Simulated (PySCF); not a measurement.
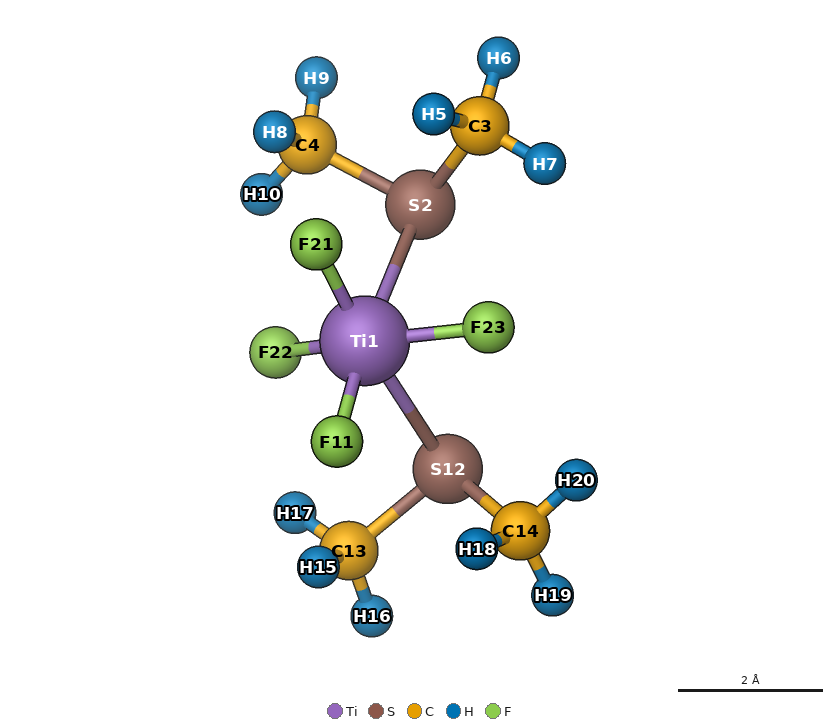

Atoms carry their numbers in the input. The species is neutral and a spin singlet. Computed geometry: PBE0-D3(BJ)/def2-SVP optimisation. No frequency run is at hand to confirm it as a minimum.

Give these bond angles: Ti1–S2–C3, S2–Ti1–F23, S2–C3–H5, S2–C3–H7, C3–S2–C4, F11–Ti1–F23, S12–C13–H15, S12–C13–H16, S12–C13–H17, S12–C14–H20, F21–Ti1–F22, F21–Ti1–F23.

```json
{"angle": "Ti1–S2–C3", "degrees": "98.5"}
{"angle": "S2–Ti1–F23", "degrees": "78.5"}
{"angle": "S2–C3–H5", "degrees": "109.5"}
{"angle": "S2–C3–H7", "degrees": "106.0"}
{"angle": "C3–S2–C4", "degrees": "101.4"}
{"angle": "F11–Ti1–F23", "degrees": "99.5"}
{"angle": "S12–C13–H15", "degrees": "109.6"}
{"angle": "S12–C13–H16", "degrees": "110.6"}
{"angle": "S12–C13–H17", "degrees": "106.1"}
{"angle": "S12–C14–H20", "degrees": "106.1"}
{"angle": "F21–Ti1–F22", "degrees": "99.7"}
{"angle": "F21–Ti1–F23", "degrees": "99.8"}
```

Timing: the PBE0-D3(BJ)/def2-SVP geometry optimisation behind this (23 atoms in its input) needed 3.6 min on 2 threads of Intel Xeon 6975P-C, with a peak memory of 1.6 GiB. The host was shared with other jobs.
